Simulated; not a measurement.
# Phonon-limited resistivity of MnV in the B2 ordering, part 2 of 4

Wanted: the electron–phonon coupling λ, α²F(ω) and the phonon-limited resistivity of MnV in the B2 ordering, on meshes from cheap to dear.

DFT PBEsol, scalar-relativistic, plane waves, PAW.

So far. Step 2 (Rough relaxation): The largest force is now zero by symmetry and the largest stress component 0.012 GPa. Step 3 (Relaxation): The largest force is now zero by symmetry and the largest stress component 1.5e-5 GPa, small enough for phonons.

The structure was built from a prototype and need not be the compound's stable phase.

**4. Phonons by linear response: q 2×2×2, k 6×6×6**

Couplings are defined for a stable lattice alone, so phonons come first.

Input file input.yaml:

```yaml
crystal:
  lattice:
    - [2.8365319846, 0.0, 0.0]
    - [0.0, 2.8365319846, 0.0]
    - [0.0, 0.0, 2.8365319846]
  atoms:
    - { symbol: Mn, position: [0.0, 0.0, 0.0] }
    - { symbol: V, position: [0.5, 0.5, 0.5] }
kpoints:
  mp_grid: { grid: [6, 6, 6] }
hamiltonian:
  xc: pbesol
scf:
  occupations: { method: methfessel_paxton, width: 0.2 }
output:
  eigenvalues: true
phonons:
  method: dfpt
  qmesh: [2, 2, 2]
  temperatures: { t_max: 1000, t_step: 50 }
  qpath:
    path:
      - [[0.0, 0.0, 0.0], [0.0, 0.5, 0.0], [0.5, 0.5, 0.0], [0.0, 0.0, 0.0], [0.5, 0.5, 0.5], [0.0, 0.5, 0.0]]
      - [[0.5, 0.5, 0.5], [0.5, 0.5, 0.0]]
    npoints: 10
```

On the command line:

```
$ dft run input.yaml --threads 4 --pin off --max-ram 8192MiB --backend cpu --events-out ev --progress --plain --runs-dir out
```

Numbers of over 12 decimals in the logs are rounded to 6 here.

The log of the run:

```text
[...]
Crystal: 2 atoms, lattice volume = 22.822 Å³
Basis set: ecut = 420 eV, 461 PW (Γ), exchange–correlation on 40×40×40 points (8 copies of the dense FFT grid, shifted against one another)
Bands: 18, of which v1, the nominal top of the filled ones, is band 14 counted from 1 (13 counted from 0)
Symmetry: 48 space group operations
k-points: 20 of 216
[...]
SCF iter   1: F=—  HF=-6754.699281 eV  |F-HF|=—  |Δ(HF+E_count)|=         —  Δρ=1.84e-2  dr2=4.80e-2  ethr=1.77e-3  ⟨swp⟩=3.0  Hψ=1244  notcnv=0
[...]
SCF iter   7: F=-6754.687411 eV  HF=-6754.687411 eV  |F-HF|=9.09e-13  |Δ(HF+E_count)|=  4.91e-11  S|Δr|=    0.00e0  Δρ=2.03e-7  dr2=1.53e-12  ethr=1.00e-12  ⟨swp⟩=4.0  Hψ=1656  notcnv=0
SCF 1 converged in 7 iterations: F = -6754.687411 eV  dr2 = 1.53e-12
[...]
SCF iter   2: F=-6754.687411 eV  HF=-6754.687411 eV  |F-HF|=0.00e0  |Δ(HF+E_count)|=  2.18e-10  S|Δr|=    0.00e0  Δρ=1.09e-7  dr2=6.26e-13  ethr=1.00e-12  ⟨swp⟩=3.8  Hψ=1028  notcnv=0
SCF 2 converged in 2 iterations: F = -6754.687411 eV  dr2 = 6.26e-13
phonons: the bands overlap, so this run is a metal and interpolates without the dipole-dipole term. If the crystal is really an insulator or semiconductor, its LO-TO splitting is missing
NSCF: frozen V_eff on 20 k-points
[...]
DFPT response loops at q = (0, 0, 0) (fractional): preconditioner auto → Kerker (q_TF=auto, 2.823 Å⁻¹) (partly filled bands, converged f_vac=0.000); β = 1.00, the filter's whole step (`scf.mixing.beta` (0.50) is not read by the response loops under this deck's `scf.mixing.preconditioner`; to damp them name `kerker` or `kerker_dos`, under which they read `scf.mixing.beta`, and type it under 1.00, their step now; both keys bind the ground state too); Broyden in place of MSR1
[...]
SCF converged after 7 iterations
Stability not checked: this state was not tested for a lower state beside it, because cold or Methfessel-Paxton smearing, or corrected tetrahedra, fill the levels in a way that the test cannot read (fill_not_monotonic; see scf.lower_state_search)
Free energy (F): -6754.687411 eV
[...]
Internal energy: -6754.689798 eV  (E = F + TS)
E sigma→0 (E₀):  -6754.688008 eV
Entropy (-TS):   0.002387 eV (1.194 meV/atom)
Fermi energy:    19.658374 eV
Step filling:    the computed levels leave a gap of 0.1948 eV = 1.0 smearing widths at the electron count; against every level under it full and every level over it empty, smearing changes F+E_penalty+E_count by +1.646 meV and its σ→0 estimate by +1.049 meV
[...]
--- Band table (eV; the first three rows and the last of 20) ---
  k-point 0: bands = [... 10 lower, 15.2488, 18.7206, 18.7206, 18.7206, 20.9033, 20.9033, 22.4944, 22.4944]
  k-point 1: bands = [... 10 lower, 15.5881, 18.6960, 18.6960, 18.9110, 20.4718, 21.0634, 21.7466, 21.7466]
  k-point 2: bands = [... 10 lower, 16.4638, 18.7401, 18.7401, 19.3425, 19.4034, 20.4849, 20.4849, 21.3905]
  k-point 19: bands = [... 10 lower, 17.3373, 17.3422, 17.3422, 17.3422, 20.5076, 20.5076, 22.2438, 22.2438]
--- Phonons (Γ-DFPT): 2 representative perturbations + reference (Σ response iterations 6) ---
  ASR residual: 4.212e-5 → 0.000e0 eV/Å²; symmetrization residual: 1.575e-6 eV/Å²
  ASR residual per site (eV/Å²): 4.21e-5 2.93e-5
  Γ frequencies (cm⁻¹): 0.00 0.00 0.00 233.97 233.97 233.97
--- Phonons (arbitrary-q DFPT): 4 irreducible q on the 2×2×2 mesh ---
  q = [0.0000, 0.0000, 0.0000] (star 1, of the zone-centre solve; hermiticity 5.92e-7, symmetrization 2.37e-12): -0.00 -0.00 0.00 233.97 233.97 233.97
  q = [0.0000, 0.0000, -0.5000] (star 3, 4 solved perturbations in 208 linear systems a pass and spin channel, the states on 64 of 216 k-point pairs; hermiticity 3.19e-8, symmetrization 1.73e-8): 179.85 179.85 223.45 223.45 319.51 394.48
[...]
q = [-0.5000, -0.5000, -0.5000] (star 1, 2 solved perturbations on 40 of 216 k-point pairs; hermiticity 2.95e-10, symmetrization 1.48e-10): 298.26 298.26 298.26 314.89 314.89 314.89
  sum rule: each row above includes the acoustic sum rule's correction from the zone centre's row sums; it moved no ω² by more than (0.46 cm⁻¹)²
  mesh force constants: q→R imaginary residual 7.34e-18; ASR residual 4.212e-5 → 0.000e0 eV/Å²; symmetrization residual 1.066e-14 eV/Å²
  interpolated dispersion: 62 rows × 6 modes
  density of states and harmonic sums: on the 22×22×22 q-mesh, interpolated from the force constants of a 2×2×2 supercell (no non-analytic term)
  largest difference from the sums on the solved wave vectors: F 4.52e-2 eV, S 7.75e-5 and C_V 3.23e-5 eV/K
  zero-point energy: 0.096773 eV/cell   skipped modes (ω ≤ 0): 3   left out of the sums: 4.70e-5 of the cell's modes: C_V's classical limit lies that fraction below 3 k_B per atom; for a crystal, a wire or a layer, F and S can be off by more, and a phonons.interpolated_qmesh denser along its periods is the remedy for the sampling
```

Wall time 8.4 s (4 threads of Arm Neoverse V1, shared host); peak memory 0.47 GiB.

In the SCF lines HF is the Harris–Foulkes energy and dr2 the Hartree energy of the density residual, in eV; the loop may stop once dr2 is under the threshold and the program's other checks hold. Hψ counts applications of the Hamiltonian.

Numbers from this step:

| Property | Result |
| --- | --- |
| zero point energy | 0.09677 eV/cell |
| share of imaginary modes in the plain interpolation between solved wavevectors | 0 |
| highest frequency, solved or plainly interpolated | 394.5 cm⁻¹ |
| Debye temperature (second moment) | 495 K |

Solved on the 2×2×2 mesh alone; all other wavevectors are interpolated. The phonon branches at the labelled points (cm⁻¹):

```csv
point,branch 1,branch 2,branch 3,branch 4,branch 5,branch 6
Γ,0,0,0,234,234,234
X,180,180,224,224,320,394
M,188,211,282,282,339,339
Γ,0,0,0,234,234,234
R,298,298,298,315,315,315
X,180,180,224,224,320,394
jump to R,298,298,298,315,315,315
M,188,211,282,282,339,339
```

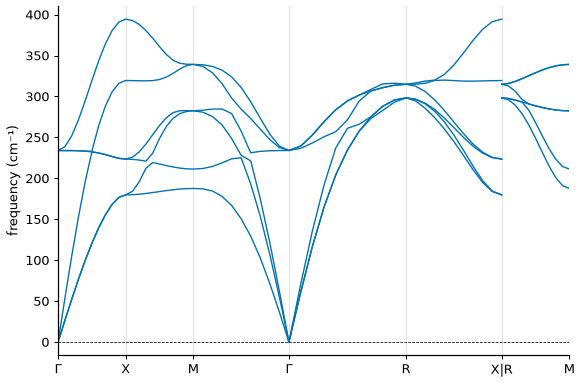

Phonon branches along the path.

Lowest modes at the softest wavevector of the mesh. Modes at q = (0.000, 0.000, 0.500), with each element's share of the kinetic energy:

| mode | frequency (cm⁻¹) | Mn % | V % |
| --- | --- | --- | --- |
| 1 | 179.8 | 0 | 100 |
| 2 | 179.8 | 0 | 100 |
| 3 | 223.5 | 100 | 0 |
| 4 | 223.5 | 100 | 0 |
| 5 | 319.5 | 100 | 0 |
| 6 | 394.5 | 0 | 100 |

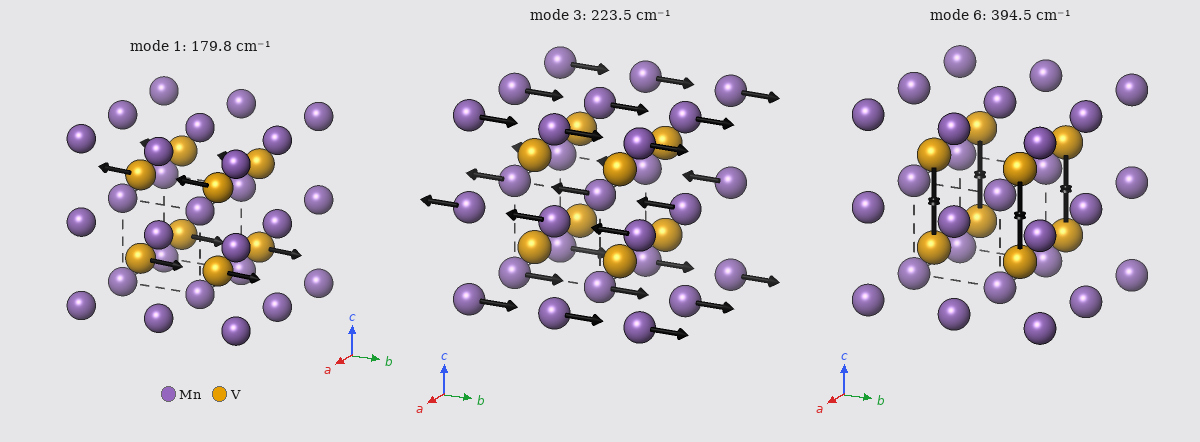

Displacement patterns of modes 1, 3 and 6 at q = (0.000, 0.000, 0.500); arrows are exaggerated. 2×2×2 cells are drawn. Some periodic images of atoms are drawn too.

Among the solved wavevectors the lowest mode, translations apart, is 180 cm⁻¹, so these are real on this k mesh.

**5. Electron–phonon run: q 2×2×2, k 6×6×6, scattering 8×8×8**

The cheapest meshes give a first estimate and the cost of a run.

input.yaml: that of step 4 with these lines changed.

```diff
@@ -25 +25,5 @@
     npoints: 10
+  electrical_resistivity:
+    mesh: [8, 8, 8]
+    temperatures: [20.0, 50.0, 77.0, 100.0, 150.0, 200.0, 300.0, 400.0, 600.0, 800.0]
+  electron_occupations: "off"
```

The log of the run:

```text
[...]
Crystal: 2 atoms, lattice volume = 22.822 Å³
Basis set: ecut = 420 eV, 461 PW (Γ), exchange–correlation on 40×40×40 points (8 copies of the dense FFT grid, shifted against one another)
Bands: 18, of which v1, the nominal top of the filled ones, is band 14 counted from 1 (13 counted from 0)
Symmetry: 48 space group operations
k-points: 20 of 216
[...]
SCF iter   1: F=—  HF=-6754.699281 eV  |F-HF|=—  |Δ(HF+E_count)|=         —  Δρ=1.84e-2  dr2=4.80e-2  ethr=1.77e-3  ⟨swp⟩=3.0  Hψ=1244  notcnv=0
[...]
SCF iter   7: F=-6754.687411 eV  HF=-6754.687411 eV  |F-HF|=9.09e-13  |Δ(HF+E_count)|=  4.91e-11  S|Δr|=    0.00e0  Δρ=2.03e-7  dr2=1.53e-12  ethr=1.00e-12  ⟨swp⟩=4.0  Hψ=1656  notcnv=0
SCF 1 converged in 7 iterations: F = -6754.687411 eV  dr2 = 1.53e-12
[...]
SCF iter   2: F=-6754.687411 eV  HF=-6754.687411 eV  |F-HF|=0.00e0  |Δ(HF+E_count)|=  2.18e-10  S|Δr|=    0.00e0  Δρ=1.09e-7  dr2=6.26e-13  ethr=1.00e-12  ⟨swp⟩=3.8  Hψ=1028  notcnv=0
SCF 2 converged in 2 iterations: F = -6754.687411 eV  dr2 = 6.26e-13
[...]
SCF iter   1: F=—  HF=-6754.699281 eV  |F-HF|=—  |Δ(HF+E_count)|=         —  Δρ=1.84e-2  dr2=4.80e-2  ethr=1.77e-3  ⟨swp⟩=3.0  Hψ=1244  notcnv=0
[...]
SCF iter   7: F=-6754.687411 eV  HF=-6754.687411 eV  |F-HF|=9.09e-13  |Δ(HF+E_count)|=  4.91e-11  S|Δr|=    0.00e0  Δρ=2.02e-7  dr2=1.52e-12  ethr=1.00e-12  ⟨swp⟩=1.9  Hψ=1064  notcnv=0
SCF 3 converged in 7 iterations: F = -6754.687411 eV  dr2 = 1.52e-12
[...]
SCF converged after 7 iterations
[...]
Free energy (F): -6754.687411 eV
[...]
Internal energy: -6754.689798 eV  (E = F + TS)
E sigma→0 (E₀):  -6754.688008 eV
Entropy (-TS):   0.002387 eV (1.194 meV/atom)
Fermi energy:    19.658374 eV
[...]
--- Band table (eV; the first three rows and the last of 20) ---
  k-point 0: bands = [... 10 lower, 15.2488, 18.7206, 18.7206, 18.7206, 20.9033, 20.9033, 22.4944, 22.4944]
  k-point 1: bands = [... 10 lower, 15.5881, 18.6960, 18.6960, 18.9110, 20.4718, 21.0634, 21.7466, 21.7466]
  k-point 2: bands = [... 10 lower, 16.4638, 18.7401, 18.7401, 19.3425, 19.4034, 20.4849, 20.4849, 21.3905]
  k-point 19: bands = [... 10 lower, 17.3373, 17.3422, 17.3422, 17.3422, 20.5076, 20.5076, 22.2438, 22.2438]
[...]
ASR residual: 4.295e-5 → 0.000e0 eV/Å²; symmetrization residual: 2.321e-8 eV/Å²
  ASR residual per site (eV/Å²): 4.30e-5 2.77e-5
  Γ frequencies (cm⁻¹): 0.00 0.00 0.00 233.97 233.97 233.97
--- Phonons (arbitrary-q DFPT): 4 irreducible q on the 2×2×2 mesh ---
[...]
interpolated dispersion: 62 rows × 6 modes
[...]
--- Electrical resistivity: potentials and phonons of a 2×2×2 supercell ---
  scattering by harmonic phonons alone, with no dipole-dipole term; scattering by other electrons, impurities, surfaces and spin disorder is left out, and so is spin–orbit coupling
  the resistivity is that of a variational response, whose dependence on the energy is improved iteratively
  at the Fermi level of each mesh (of a tensor a third of its trace):
           mesh   spin    states/(eV spin)  plasma energy (eV)         λ      λ_tr    ħω_log (meV)
          8×8×8                     0.3663              4.9445    0.2026    0.1875          30.428
          4×4×4                     0.3017              3.7886    0.1664    0.1450          31.108
  resistivity on the deck's mesh, µΩ·cm:
     T (K)       trace/3  mesh converged            xx            yy            zz    lowest order   relaxation time
     20.00     1.9947e-4              no     1.9947e-4     1.9947e-4     1.9947e-4       9.9944e-4         2.6567e-4
     50.00     5.2432e-2              no     5.2432e-2     5.2432e-2     5.2432e-2       9.5314e-2         5.9753e-2
     77.00     3.5581e-1              no     3.5581e-1     3.5581e-1     3.5581e-1       5.4129e-1         3.7484e-1
    100.00     8.6812e-1              no     8.6812e-1     8.6812e-1     8.6812e-1        1.1813e0         9.0046e-1
    150.00      2.4241e0              no      2.4241e0      2.4241e0      2.4241e0        2.9020e0          2.5011e0
    200.00      4.1147e0              no      4.1147e0      4.1147e0      4.1147e0        4.6964e0          4.2435e0
    300.00      7.3495e0              no      7.3495e0      7.3495e0      7.3495e0        8.1765e0          7.5763e0
    400.00      1.0441e1              no      1.0441e1      1.0441e1      1.0441e1        1.1584e1          1.0757e1
    600.00      1.6652e1              no      1.6652e1      1.6652e1      1.6652e1        1.8518e1          1.7131e1
    800.00      2.3075e1              no      2.3075e1      2.3075e1      2.3075e1        2.5785e1          2.3701e1
  mean free path at 20 K (of a tensor a third of its trace): 2442494 nm by what each carries, 575975 by the Fermi surface alone
  Hall coefficient in a weak field at 20 K (a third of the trace): -6.958e-9 m³/C (how far it moves between the two finest meshes is not known); by each state's relaxation time: -5.867e-9 m³/C; by a constant relaxation time: 3.683e-10 m³/C
[...]
the resistivity times a path that all electrons share, by the Fermi surface of the deck's mesh alone (a third of the trace): 1.149e-15 Ω·m²
  not converged in the mesh (λ; λ_tr; the resistivity at 20 K by 66.98 %; the resistivity at 50 K by 56.72 %; the resistivity at 77 K by 105.37 %; the resistivity at 100 K by 139.45 %; the resistivity at 150 K by 160.69 %; the resistivity at 200 K by 144.56 %; the resistivity at 300 K by 163.56 %; the resistivity at 400 K by 130.79 %; the resistivity at 600 K by 111.30 %; the resistivity at 800 K by 89.57 %): between [...]
  vibrations of 8 cells: unjudged by the run; compare a larger repeat
  the changes of the potential over all sites missed a rigid shift's by 0.00 % (the site terms' by 0.01 %)
  between the force constants' wavevectors the phonons are obtained by Fourier interpolation alone: phonons.electron_occupations is off
```

The job ended after 19 s (4 threads; peak memory 0.51 GiB; 66 s of CPU time).

Numbers from this step:

```yaml
resistivity_at_300_k: 7.349 μΩ cm
coupling_constant_lambda: 0.2026
density_of_states_at_the_fermi_level: 0.3663 states/eV a spin and cell
log_mean_phonon_energy_omega_log: 30.43 meV
transport_coupling_constant_lambda_tr: 0.1875, 0.1875, 0.1875 (xx, yy, zz)
drude_plasma_energy: 4.945, 4.945, 4.945 eV (xx, yy, zz)
resistivity_times_mean_free_path: 11.49, 11.49, 11.49 × 10⁻¹⁶ Ω m² (xx, yy, zz)
second_moment_phonon_energy_omega: 31.84 meV, from the broadened α²F curve
coupling_lambda_by_branch: 0.04, 0.0347, 0.025, 0.0343, 0.0374, 0.0311 (branches by rank of frequency)
```

Resistivity, by row:

```csv
T (K),ρ_xx (μΩ cm),ρ_yy,ρ_zz,"ρ by Ziman's lowest order, mean","ρ by relaxation times, mean",within 2 % of the coarser mesh
20,1.99e-4,1.99e-4,1.99e-4,9.99e-4,2.66e-4,no
50,0.05243,0.05243,0.05243,0.09531,0.05975,no
77,0.3558,0.3558,0.3558,0.5413,0.3748,no
100,0.8681,0.8681,0.8681,1.181,0.9005,no
150,2.424,2.424,2.424,2.902,2.501,no
200,4.115,4.115,4.115,4.696,4.244,no
300,7.349,7.349,7.349,8.176,7.576,no
400,10.44,10.44,10.44,11.58,10.76,no
600,16.65,16.65,16.65,18.52,17.13,no
800,23.08,23.08,23.08,25.78,23.7,no
```

By its own test the run is not converged in the mesh. λ = 0.203 and 7.35 μΩ cm at 300 K. The run's own test puts 164 % between its two finest meshes on the component of the resistivity at 300 K that moves most, so it is not converged. By the run's own test λ moves by 18 % between its two finest scattering meshes.

**6. Electron–phonon run: q 2×2×2, k 8×8×8, scattering 12×12×12**

The next rung changes the k mesh of the density and its response; the scattering mesh, which samples the Fermi surface.

input.yaml: that of step 5 with these lines changed.

```diff
@@ -9,3 +9,3 @@
 kpoints:
-  mp_grid: { grid: [6, 6, 6] }
+  mp_grid: { grid: [8, 8, 8] }
 hamiltonian:
@@ -26,4 +26,3 @@
   electrical_resistivity:
-    mesh: [8, 8, 8]
+    mesh: [12, 12, 12]
     temperatures: [20.0, 50.0, 77.0, 100.0, 150.0, 200.0, 300.0, 400.0, 600.0, 800.0]
-  electron_occupations: "off"
```

The log of the run:

```text
[...]
Crystal: 2 atoms, lattice volume = 22.822 Å³
Basis set: ecut = 420 eV, 461 PW (Γ), exchange–correlation on 40×40×40 points (8 copies of the dense FFT grid, shifted against one another)
Bands: 18, of which v1, the nominal top of the filled ones, is band 14 counted from 1 (13 counted from 0)
Symmetry: 48 space group operations
k-points: 35 of 512
[...]
400.00      8.8297e0              no      8.8297e0      8.8297e0      8.8297e0        9.8963e0          9.0668e0
    600.00      1.4289e1              no      1.4289e1      1.4289e1      1.4289e1        1.6364e1          1.4653e1
    800.00      2.0174e1              no      2.0174e1      2.0174e1      2.0174e1        2.3686e1          2.0650e1
[...]
vibrations of 8 cells: unjudged by the run; compare a larger repeat
[...]
[key lines of the parts left out:]
SCF converged after 8 iterations
Free energy (F): -6754.685087 eV
Fermi energy:    19.662759 eV
```

The job ended after 36 s (4 threads; peak memory 0.66 GiB).

This step gave:

```yaml
zero_point_energy: 0.09556 eV/cell
highest_frequency_solved_or_plainly_interpolated: 386.7 cm⁻¹
debye_temperature_second_moment: 489 K
resistivity_at_300_k: 6.196 μΩ cm
coupling_constant_lambda: 0.1633
density_of_states_at_the_fermi_level: 0.3008 states/eV a spin and cell
log_mean_phonon_energy_omega_log: 29.75 meV
transport_coupling_constant_lambda_tr: 0.1473, 0.1473, 0.1473 (xx, yy, zz)
drude_plasma_energy: 4.782, 4.782, 4.782 eV (xx, yy, zz)
resistivity_times_mean_free_path: 12.91, 12.91, 12.91 × 10⁻¹⁶ Ω m² (xx, yy, zz)
second_moment_phonon_energy_omega: 31.55 meV, from the broadened α²F curve
coupling_lambda_by_branch: 0.0337, 0.0244, 0.0178, 0.0309, 0.0313, 0.0252 (branches by rank of frequency)
```

Some points of the scattering mesh along the symmetry lines, up to three branches each (those of largest λ), at most 39 rows; the frequencies are those of the scattering step, which can differ from the solved and plainly interpolated ones; single rows converge slowly. Mode couplings:

| q1 | q2 | q3 | branch | ħω (meV) | λ_q | half width (meV) |
| --- | --- | --- | --- | --- | --- | --- |
| 0 | 0.3333 | 0 | 3 | 28.89 | 0.0608 | 0.048 |
| 0 | 0.3333 | 0 | 4 | 28.89 | 0.0608 | 0.048 |
| 0 | 0.3333 | 0 | 6 | 43.99 | 0.0985 | 0.18 |
| 0.1667 | 0.5 | 0 | 1 | 21.9 | 0.0318 | 0.0144 |
| 0.1667 | 0.5 | 0 | 2 | 26.52 | 0.0445 | 0.0296 |
| 0.1667 | 0.5 | 0 | 5 | 38.82 | 0.0414 | 0.0589 |
| 0.5 | 0.5 | 0 | 1 | 23.41 | 0.0667 | 0.0345 |
| 0.5 | 0.5 | 0 | 2 | 25.77 | 0.0475 | 0.0298 |
| 0.5 | 0.5 | 0 | 3 | 35.17 | 0.0218 | 0.0255 |
| 0.1667 | 0.1667 | 0 | 1 | 13.03 | 0.0292 | 0.00468 |
| 0.1667 | 0.1667 | 0 | 5 | 33.85 | 0.242 | 0.262 |
| 0.1667 | 0.1667 | 0 | 6 | 35.45 | 0.0301 | 0.0357 |
| 0.25 | 0.25 | 0.25 | 4 | 32.84 | 0.00289 | 0.00295 |
| 0.25 | 0.25 | 0.25 | 5 | 36.26 | 0.00834 | 0.0104 |
| 0.25 | 0.25 | 0.25 | 6 | 36.26 | 0.00834 | 0.0104 |
| 0.4167 | 0.5 | 0.4167 | 4 | 37.53 | 0.0537 | 0.0714 |
| 0.4167 | 0.5 | 0.4167 | 5 | 38.18 | 0.0596 | 0.0821 |
| 0.4167 | 0.5 | 0.4167 | 6 | 38.57 | 0.0536 | 0.0753 |
| 0.0833 | 0.5 | 0.0833 | 1 | 22.92 | 0.0369 | 0.0183 |
| 0.0833 | 0.5 | 0.0833 | 2 | 23.06 | 0.0505 | 0.0254 |
| 0.0833 | 0.5 | 0.0833 | 5 | 38.83 | 0.0167 | 0.0238 |
| 0.5 | 0.5 | 0.3333 | 1 | 33.32 | 0.0248 | 0.026 |
| 0.5 | 0.5 | 0.3333 | 2 | 35.56 | 0.0473 | 0.0565 |
| 0.5 | 0.5 | 0.3333 | 5 | 39.07 | 0.021 | 0.0303 |
| 0.5 | 0.5 | 0 | 1 | 23.41 | 0.0667 | 0.0345 |
| 0.5 | 0.5 | 0 | 2 | 25.77 | 0.0475 | 0.0298 |
| 0.5 | 0.5 | 0 | 3 | 35.17 | 0.0218 | 0.0255 |

By its own test the run is not converged in the mesh. λ = 0.163 and 6.20 μΩ cm at 300 K, against 0.203 and 7.35 in the run with q 2×2×2, k 6×6×6, scattering 8×8×8 (-19.4 % and -15.7 %). N(E_F) moves by -17.9 % and the coupling-weighted phonon energy by -0.9 %; λ goes as N/ω², which would give -16.4 % if the matrix elements stayed. The run's own test puts 83 % between its two finest meshes on the component of the resistivity at 300 K that moves most, more than that change. By the run's own test λ moves by 9 % between its two finest scattering meshes.

[end of part 2 of 4]

[Logs are printed without paths, hosts, clocks, repeated set-up lines and the standing remarks that a program may print on its own settings, such as how far it seeks lower states.]

[Hosts, paths, dates, database ids (printed as entryN), source tags and the programs' standing remarks are cut or masked in the printed files.]
